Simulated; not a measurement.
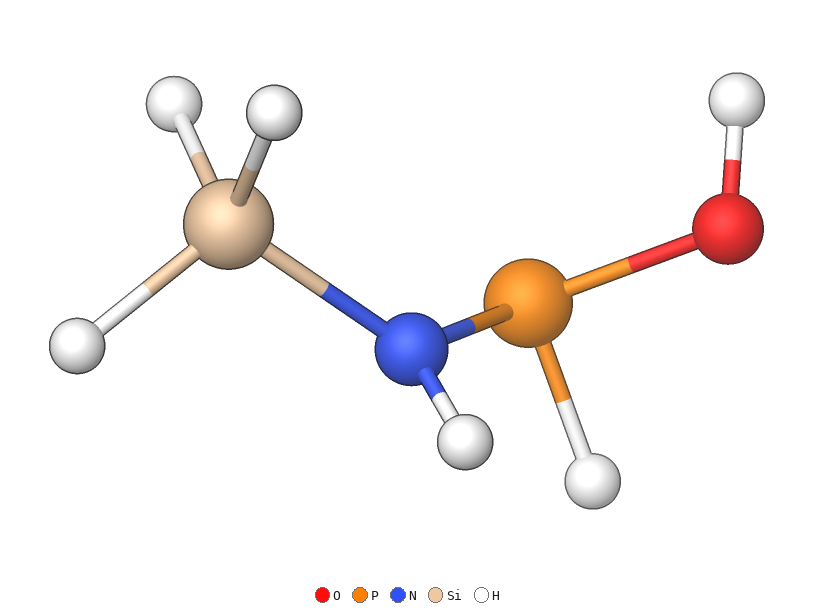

Starting geometry of the run.

Input:

```yaml
crystal:
  periodic: [false, false, false]
  atoms:
    - {symbol: O, position_ang: [-1.539426, 0.931129, -1.581699]}
    - {symbol: P, position_ang: [-1.375489, 0.562803, 0.023483]}
    - {symbol: N, position_ang: [-0.147238, -0.595982, 0.099879]}
    - {symbol: Si, position_ang: [1.429925, -0.304954, 0.757150]}
    - {symbol: H, position_ang: [-1.175065, 1.801751, -1.760002]}
    - {symbol: H, position_ang: [-2.464291, -0.348215, 0.008685]}
    - {symbol: H, position_ang: [-0.293444, -1.457601, -0.410034]}
    - {symbol: H, position_ang: [1.813822, -1.400362, 1.686059]}
    - {symbol: H, position_ang: [1.357621, 0.988091, 1.478426]}
    - {symbol: H, position_ang: [2.476586, -0.227760, -0.299146]}
basis:
  gaussian: {orbitals: "6-31G*"}
magnetization: {spin_polarized: true, initial_magnetization: 0}
hamiltonian: {xc: {name: r2SCAN}, dispersion: d4}
md: {timestep: 2 fs, n_steps: 30, ensemble: nvt_nose_hoover, temperature: 1500, initial_velocities: maxwell_boltzmann, seed: 28}
```

Command:

```sh
dft run in.yaml --threads 2 --pin off --events-out ev --progress --plain --max-ram 4352MiB
```

What the program printed (its end):

```
mean field -20796.41861220 eV, -764.2542876794 hartree, gradient 9.1e-6 eV, S^2 0.000000; 1 other end points of the search recorded, 0 dependent functions left out
the calculation of the forces begins
reference -20796.41862351 eV, -764.2542880953 hartree; 25, 25 occupied and 55, 55 virtual orbitals, 1003 factors
md step    30: t =    60.00 fs  T =   909.7 K  F+E_penalty+E_count = -20796.46893204 eV  E_kin = 0.940730 eV  conserved = -20795.66547161 eV  (31 SCF iters, 5 dispersion substeps)
Total energy: -20796.46894335 eV, -764.2561373153 hartree
Atom 0 at    -1.552477     0.938272    -1.690550 Å, force     0.048428     1.461503     0.639636 eV/Å
Atom 1 at    -1.438838     0.568100     0.007061 Å, force     0.322610     0.694780    -0.820920 eV/Å
Atom 2 at    -0.140105    -0.558204     0.247372 Å, force    -1.819485    -1.883284    -2.402455 eV/Å
Atom 3 at     1.524600    -0.320619     0.759917 Å, force    -1.199647     0.486320     0.834962 eV/Å
Atom 4 at    -1.595656     1.945068    -1.783067 Å, force     0.342165    -1.792010     0.287511 eV/Å
Atom 5 at    -2.602282    -0.255899    -0.102669 Å, force     0.527433    -0.570247     0.352044 eV/Å
Atom 6 at    -0.245629    -1.538011    -0.284839 Å, force     0.265808     2.705917     1.415669 eV/Å
Atom 7 at     1.594977    -1.713344     1.044704 Å, force     1.295632    -1.395669     0.132725 eV/Å
Atom 8 at     1.466418     0.297883     2.140787 Å, force     0.314148     0.310734    -0.650990 eV/Å
Atom 9 at     2.514152     0.255571    -0.205248 Å, force    -0.097091    -0.018044     0.211816 eV/Å
Dipole moment:     0.178782     0.001174    -0.056826 e Å
```

The run converged.

The run behind this (10 atoms in its input) took 2.6 min on 2 threads of Arm Neoverse V1. The host was shared, so the time is rough. The program was a development build.
